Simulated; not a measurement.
**GaH$_{4}$F: geometry relaxation**

System: GaH$_{4}$F.
Method: RKS r2SCAN-D4/def2-SVP.

The input holds or restrains some coordinates. It belongs to a series of runs on one base structure; here: pulled along the bonds that form and break, towards end B. Figures and captions count atoms from 1; the log counts them from 0 in places.

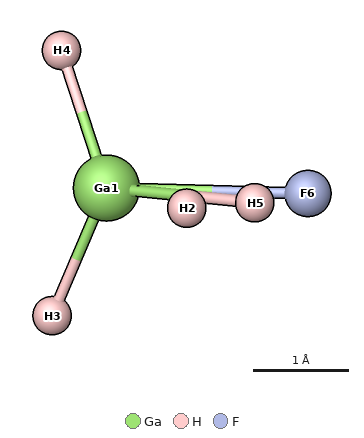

The input geometry (ball-and-stick view, seen at a tilt; atoms are numbered from 1 in the order of the input). Sticks mark near contacts. Bond lengths as drawn: F–Ga 2.12 Å and Ga–H 1.54 to 1.95 Å.

Summary:

- outcome: converged under the restraints of the input
- total energy: −55149.5480 eV
- mean-field energy: −55149.5330 eV
- largest force (length of the vector) at the end, held atoms and coordinates included: 2.379 eV/Å
- hardware: 2 threads of Intel Xeon (Granite Rapids), 192 GiB of memory available, shared host
- wall time: 4.7 s (CPU time 8.8 s)
- peak memory: 0.15 GiB

Input:
```yaml
crystal:
  periodic: [false, false, false]
  atoms:
    - { symbol: Ga, position_ang: [-0.168, -0.6336, 0.2405] }
    - { symbol: H, position_ang: [1.2327, 0.6008, -0.5261] }
    - { symbol: H, position_ang: [-0.6781, -1.6201, -0.8312] }
    - { symbol: H, position_ang: [-0.0094, -0.8006, 1.7662] }
    - { symbol: H, position_ang: [0.3915, 1.0995, -0.4444] }
    - { symbol: F, position_ang: [-0.7687, 1.354, -0.205] }
basis:
  gaussian: { orbitals: def2-SVP }
hamiltonian:
  xc: r2scan
  dispersion: d4
relax:
  f_tol: 0.15
  max_steps: 25
  restrain:
    - { distance: [0, 5], at: 1.79, k: 30.0 }
    - { distance: [4, 1], at: 0.62, k: 30.0 }
    - { distance: [0, 1], at: 2.83, k: 30.0 }
    - { distance: [4, 5], at: 2.18, k: 30.0 }
```

Launched with:
```bash
dft run input.yaml --threads 2 --pin off --max-ram 3072MiB --backend cpu --events-out ev --progress --plain --runs-dir out
```

What the program printed:
```
The last accepted step is kept in [file] (removed where the run ends without a failure and the disk answers)
Engine: dft, x86_64-unknown-linux-gnu
Functional definition: r2SCAN
  parameter k0 = 0.174
  parameter k1 = 0.065
  parameter a1 = 4.9479
  exchange = r2scan_x(k0 = k0, k1 = k1, a1 = a1)
  correlation = r2scan_c
735 factors; their error is unknown
mean field evaluation 1: about -55146.2919 eV, gradient 3.9e1 eV
mean field evaluation 2: about -55134.7720 eV, gradient 9.3e1 eV
mean field evaluation 4: about -55148.5736 eV, gradient 4.3e0 eV
mean field evaluation 8: about -55148.5590 eV, gradient 4.0e-2 eV
mean field -55148.55900268 eV, -2026.6721623127 hartree, gradient 2.7e-5 eV, S^2 0.000000; 0 other end points of the search recorded, 0 dependent functions left out
the calculation of the forces begins
reference -55148.55901357 eV, -2026.6721627128 hartree; 22, 22 occupied and 44, 44 virtual orbitals, 735 factors
relax step   1: F+E_penalty+E_count = -55148.57601605 eV  Δ(F+E_penalty+E_count) = +0.000e0 eV  max|allowed force component| = 1.573e0 eV/Å  E_restraint = 27.57679317 eV  max|allowed force component, restraints' pulls added| = 3.727e1 eV/Å  Δτ_max = 0.0000 Å  (23 SCF iters, accepted)
  distance Ga 0 - F 5 = 2.1236 Å
  distance H 4 - H 1 = 0.9813 Å
  distance Ga 0 - H 1 = 2.0183 Å
  distance H 4 - F 5 = 1.2117 Å
these checks for a lower state are left out or cut short: starts, cluster_reference, orbital_swaps, neighbouring_geometries, increment
735 factors; their error is unknown
mean field evaluation 16: about -55148.7705 eV, gradient 1.8e0 eV
mean field -55148.74654199 eV, -2026.6790542553 hartree, gradient 2.5e-5 eV, S^2 0.000000; 0 other end points of the search recorded, 0 dependent functions left out
the calculation of the forces begins
reference -55148.74655325 eV, -2026.6790546689 hartree; 22, 22 occupied and 44, 44 virtual orbitals, 735 factors
relax step   2: F+E_penalty+E_count = -55148.76160474 eV  Δ(F+E_penalty+E_count) = -1.856e-1 eV  max|allowed force component| = 2.650e0 eV/Å  E_restraint = 12.26398228 eV  max|allowed force component, restraints' pulls added| = 2.513e1 eV/Å  Δτ_max = 0.1949 Å  (32 SCF iters, accepted)
  distance Ga 0 - F 5 = 2.0519 Å
  distance H 4 - H 1 = 0.8122 Å
  distance Ga 0 - H 1 = 2.3156 Å
  distance H 4 - F 5 = 1.5111 Å
these checks for a lower state are left out or cut short: starts, cluster_reference, orbital_swaps, neighbouring_geometries, increment
735 factors; their error is unknown
mean field -55149.10263158 eV, -2026.6921403064 hartree, gradient 1.5e-5 eV, S^2 0.000000; 0 other end points of the search recorded, 0 dependent functions left out
the calculation of the forces begins
reference -55149.10264277 eV, -2026.6921407173 hartree; 22, 22 occupied and 44, 44 virtual orbitals, 735 factors
relax step   3: F+E_penalty+E_count = -55149.11764929 eV  Δ(F+E_penalty+E_count) = -3.560e-1 eV  max|allowed force component| = 3.325e0 eV/Å  E_restraint = 3.45155885 eV  max|allowed force component, restraints' pulls added| = 8.881e0 eV/Å  Δτ_max = 0.1946 Å  (32 SCF iters, accepted)
  distance Ga 0 - F 5 = 1.9425 Å
  distance H 4 - H 1 = 0.6912 Å
  distance Ga 0 - H 1 = 2.5300 Å
  distance H 4 - F 5 = 1.8457 Å
these checks for a lower state are left out or cut short: starts, cluster_reference, orbital_swaps, neighbouring_geometries, increment
735 factors; their error is unknown
mean field evaluation 32: about -55149.4332 eV, gradient 3.4e-1 eV
mean field -55149.40117580 eV, -2026.7031116040 hartree, gradient 1.7e-5 eV, S^2 0.000000; 0 other end points of the search recorded, 0 dependent functions left out
the calculation of the forces begins
reference -55149.40118699 eV, -2026.7031120152 hartree; 22, 22 occupied and 44, 44 virtual orbitals, 735 factors
relax step   4: F+E_penalty+E_count = -55149.41623911 eV  Δ(F+E_penalty+E_count) = -2.986e-1 eV  max|allowed force component| = 3.840e0 eV/Å  E_restraint = 0.10746129 eV  max|allowed force component, restraints' pulls added| = 3.566e0 eV/Å  Δτ_max = 0.1948 Å  (32 SCF iters, accepted)
  distance Ga 0 - F 5 = 1.7898 Å
  distance H 4 - H 1 = 0.6733 Å
  distance Ga 0 - H 1 = 2.7781 Å
  distance H 4 - F 5 = 2.1397 Å
these checks for a lower state are left out or cut short: starts, cluster_reference, orbital_swaps, neighbouring_geometries, increment
735 factors; their error is unknown
mean field -55149.52720907 eV, -2026.7077432410 hartree, gradient 8.9e-6 eV, S^2 0.000000; 0 other end points of the search recorded, 0 dependent functions left out
the calculation of the forces begins
reference -55149.52722035 eV, -2026.7077436556 hartree; 22, 22 occupied and 44, 44 virtual orbitals, 735 factors
relax step   5: F+E_penalty+E_count = -55149.54225462 eV  Δ(F+E_penalty+E_count) = -1.260e-1 eV  max|allowed force component| = 2.116e0 eV/Å  E_restraint = 0.12731847 eV  max|allowed force component, restraints' pulls added| = 4.021e-1 eV/Å  Δτ_max = 0.1211 Å  (27 SCF iters, accepted)
  distance Ga 0 - F 5 = 1.7766 Å
  distance H 4 - H 1 = 0.7101 Å
  distance Ga 0 - H 1 = 2.8231 Å
  distance H 4 - F 5 = 2.1918 Å
these checks for a lower state are left out or cut short: starts, cluster_reference, orbital_swaps, neighbouring_geometries, increment
735 factors; their error is unknown
mean field -55149.53294349 eV, -2026.7079539774 hartree, gradient 1.8e-5 eV, S^2 0.000000; 0 other end points of the search recorded, 0 dependent functions left out
the calculation of the forces begins
reference -55149.53295475 eV, -2026.7079543912 hartree; 22, 22 occupied and 44, 44 virtual orbitals, 735 factors
relax step   6: F+E_penalty+E_count = -55149.54797481 eV  Δ(F+E_penalty+E_count) = -5.720e-3 eV  max|allowed force component| = 2.194e0 eV/Å  E_restraint = 0.11379435 eV  max|allowed force component, restraints' pulls added| = 1.374e-1 eV/Å  Δτ_max = 0.0977 Å  (25 SCF iters, accepted)
  distance Ga 0 - F 5 = 1.7780 Å
  distance H 4 - H 1 = 0.7059 Å
  distance Ga 0 - H 1 = 2.8256 Å
  distance H 4 - F 5 = 2.1866 Å
735 factors; their error is unknown
mean field evaluation 64: about -55149.5329 eV, gradient 9.8e-3 eV
```

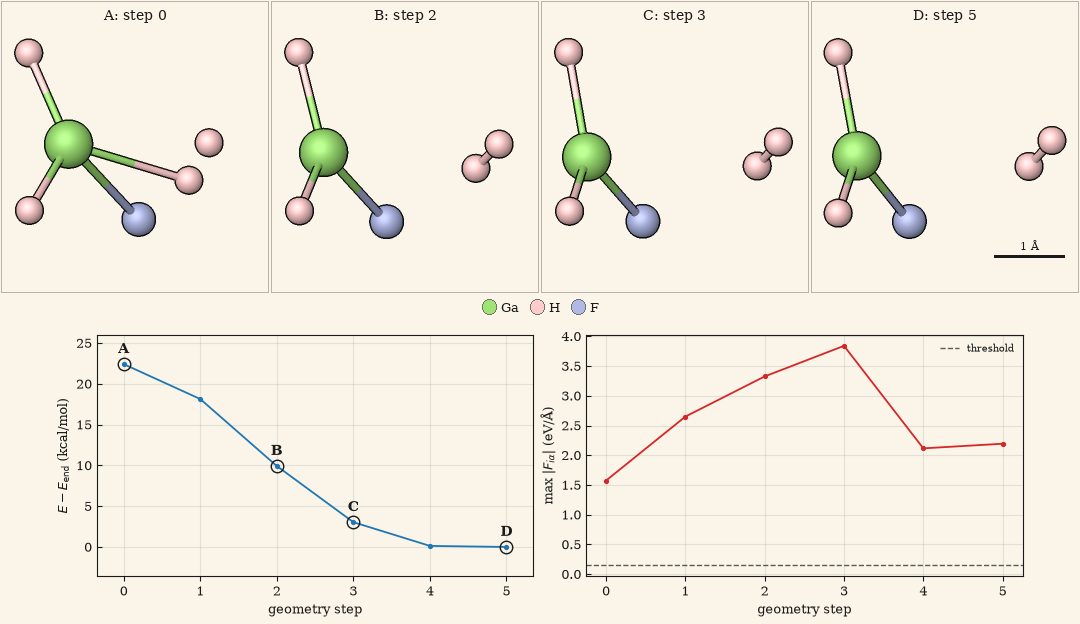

Frames of the restrained relaxation (ball-and-stick view, seen at a tilt) above the curves, on which the letters mark them (the first geometry is step 0 here and step 1 in the log).

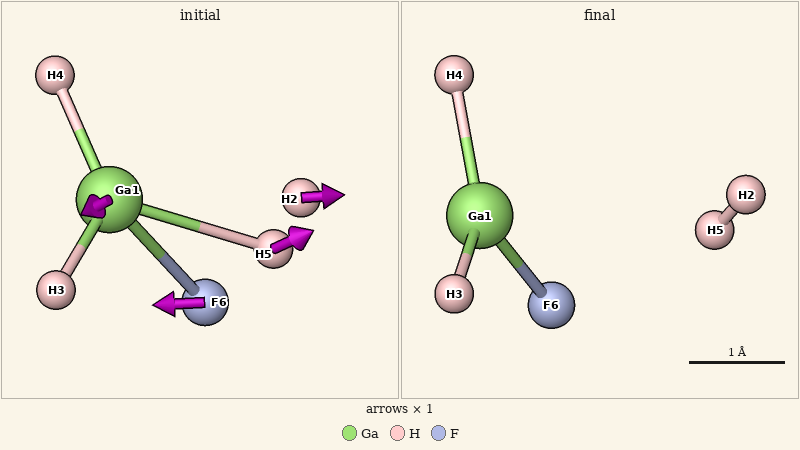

Before (left) and after (right) the restrained relaxation, at one scale (ball-and-stick view, seen at a tilt). The pink arrows give the displacements, at true length. Over 5 geometry steps the energy falls by 22.4 kcal/mol. Largest force component: 1.6 eV/Å at the start, 2.2 eV/Å at the end. The largest move after the best rigid fit is that of F6, 0.57 Å. By element the largest moves are F 0.57 Å, H 0.56 Å, Ga 0.43 Å. Distances before and after: Ga1–H5 1.946 → 2.486 Å, Ga1–F6 2.124 → 1.778 Å, H2–H5 0.981 → 0.706 Å, Ga1–H3 1.543 → 1.551 Å. New bonds form: H2–H5 (0.98 → 0.71 Å). Among the angles that change: H4–Ga1–F6 109.7° → 113.8°, H3–Ga1–F6 111.0° → 113.6°. (Atoms are counted from 1 in the order of the input.)

```
mean field -55149.53294349 eV, -2026.7079539774 hartree, gradient 1.8e-5 eV, S^2 0.000000; 1 other end points of the search recorded, 0 dependent functions left out
the calculation of the forces begins
reference -55149.53295475 eV, -2026.7079543912 hartree; 22, 22 occupied and 44, 44 virtual orbitals, 735 factors
Total energy: -55149.54798607 eV, -2026.7085067817 hartree
Atom 0 at    -0.581423    -0.617628     0.348872 Å, force    -0.002999     0.315170    -0.107586 eV/Å
Atom 1 at     1.585040     0.869791    -0.689548 Å, force     2.193778    -0.875962    -0.283598 eV/Å
Atom 2 at    -0.730342    -1.603949    -0.839181 Å, force    -0.026413    -0.012367    -0.011411 eV/Å
Atom 3 at    -0.028017    -0.782509     1.788352 Å, force    -0.016519     0.004319     0.030422 eV/Å
Atom 4 at     0.928851     1.114144    -0.600067 Å, force    -2.067255     0.860924     0.255107 eV/Å
Atom 5 at    -1.174108     1.020151    -0.008428 Å, force    -0.080593    -0.292084     0.117065 eV/Å
Dipole moment:     0.163809    -0.381269     0.077339 e Å
```

Trajectory as extended XYZ (Å, eV, eV/Å), 6 frames, from step=1 to step=6:
```
6
Properties=species:S:1:pos:R:3:forces:R:3 step=1 energy=-55148.57602
Ga   -0.1680   -0.6336    0.2405    0.1924   1.5728  -0.5322
H     1.2327    0.6008   -0.5261   -0.4104  -0.7513   0.3587
H    -0.6781   -1.6201   -0.8312    0.0277   0.0959  -0.1849
H    -0.0094   -0.8006    1.7662    0.1104   0.1604   0.0698
H     0.3915    1.0995   -0.4444    0.1618  -0.0054  -0.0477
F    -0.7687    1.3540   -0.2050   -0.0819  -1.0724   0.3363
6
Properties=species:S:1:pos:R:3:forces:R:3 step=2 energy=-55148.76160
Ga   -0.3215   -0.6410    0.2846   -0.7379   2.6495  -0.6490
H     1.3193    0.7380   -0.5919    0.2069  -0.4571   0.0906
H    -0.6815   -1.6222   -0.8358    0.0477  -0.0341  -0.2893
H    -0.0097   -0.7996    1.7729    0.1974   0.0933   0.2568
H     0.5745    1.0409   -0.4768    0.5075   0.0567  -0.1597
F    -0.8812    1.2839   -0.1529   -0.2216  -2.3083   0.7507
6
Properties=species:S:1:pos:R:3:forces:R:3 step=3 energy=-55149.11765
Ga   -0.4577   -0.6189    0.3144   -0.8028   2.4077  -0.5691
H     1.4046    0.8057   -0.6360    3.3253  -1.3130  -0.5230
H    -0.6799   -1.6217   -0.8395   -0.0059   0.0509  -0.1314
H    -0.0064   -0.7980    1.7757    0.0788   0.0788   0.1437
H     0.7624    1.0373   -0.5274   -2.8061   1.2283   0.4086
F    -1.0230    1.1956   -0.0873    0.2108  -2.4527   0.6712
6
Properties=species:S:1:pos:R:3:forces:R:3 step=4 energy=-55149.41624
Ga   -0.6006   -0.6020    0.3457    0.1916   0.4465  -0.1407
H     1.5333    0.8485   -0.6842    3.8397  -1.5819  -0.5864
H    -0.6879   -1.6135   -0.8391   -0.1296   0.1151   0.0515
H    -0.0125   -0.7925    1.7792   -0.1467   0.0586  -0.0498
H     0.9146    1.0955   -0.5870   -3.6491   1.5687   0.5394
F    -1.1469    1.0639   -0.0146   -0.1060  -0.6070   0.1861
6
Properties=species:S:1:pos:R:3:forces:R:3 step=5 energy=-55149.54226
Ga   -0.5554   -0.6054    0.3300   -0.1952   0.2763   0.0047
H     1.6095    0.9285   -0.6345    2.1159  -0.4482   0.0142
H    -0.7517   -1.6058   -0.8337    0.0239  -0.0136  -0.0991
H    -0.0237   -0.7713    1.7702    0.0929  -0.0135   0.1066
H     0.9067    1.0292   -0.6430   -1.9890   0.4666  -0.0515
F    -1.1853    1.0249    0.0109   -0.0485  -0.2675   0.0250
6
Properties=species:S:1:pos:R:3:forces:R:3 step=6 energy=-55149.54798
Ga   -0.5814   -0.6176    0.3489   -0.0030   0.3152  -0.1076
H     1.5850    0.8698   -0.6895    2.1938  -0.8760  -0.2836
H    -0.7303   -1.6039   -0.8392   -0.0264  -0.0124  -0.0114
H    -0.0280   -0.7825    1.7884   -0.0165   0.0043   0.0304
H     0.9289    1.1141   -0.6001   -2.0673   0.8609   0.2551
F    -1.1741    1.0202   -0.0084   -0.0806  -0.2921   0.1171
```
